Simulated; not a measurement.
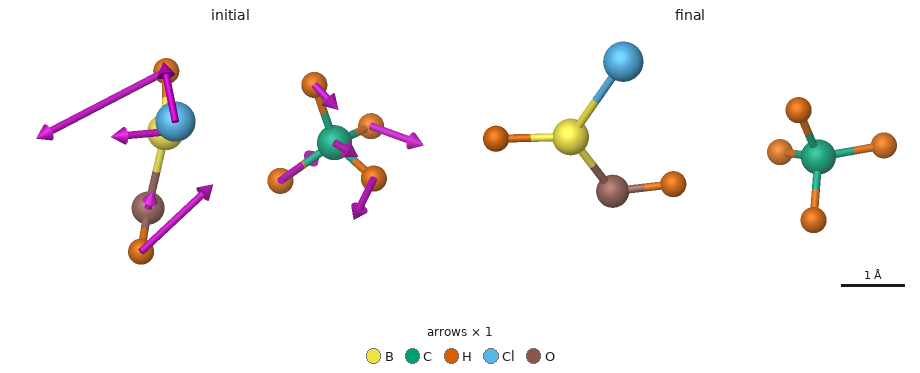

The structure of CH$_{6}$BClO before (left) and after (right) a relaxation, at one scale. The purple arrows give the displacements, at their true length.

Style: ball-and-stick. Shown from a free direction.

The run was meant to prepare an end point of a later path (reaction) calculation, from a guessed geometry; whether the relaxed structure still is that end point isn't judged here.

These are results of RKS PBE/6-31G*, not measurements. (no spin polarisation; force threshold 0.03 eV/Å; at most 50 steps)

### Summarise the run.

The relaxation stopped without meeting its thresholds, so the last structure isn't shown to be converged. It used up its limit of 50 steps. The atom that moves furthest after the best rigid fit is an H atom (2.58 Å). Largest moves by element: H 2.58 Å, Cl 1.06 Å, B 0.96 Å, C 0.47 Å, O 0.32 Å. Among the contacts that change: B–O 1.381 → 1.351 Å. The energy falls by 5.85 kcal/mol in 42 accepted moves (49 points after the start). Largest force component: 0.9 eV/Å at the start, 0.053 eV/Å at the end. The line search rejected the trial steps at points 4, 9, 22, 26, 29, 32, 40 of the run, counted from 0. The forces were under the threshold at step 13 (counted from 0), but the run went on from there.

Limits of the set-up: the start holds two separate molecules, 2.2 Å apart at their closest, whose relative position is a soft coordinate and is computed without a dispersion correction.

The PBE/6-31G* relaxation behind this (10 atoms in its input) lasted 59 s of wall time on one thread of Intel Xeon 6975P-C (Granite Rapids), with a peak memory of 0.17 GiB. The command was `dft run input.yaml --threads 1 --pin off --max-ram 2048MiB --backend cpu --events-out ev --progress --plain --runs-dir out`. The host was shared with other jobs. The program was a development build.
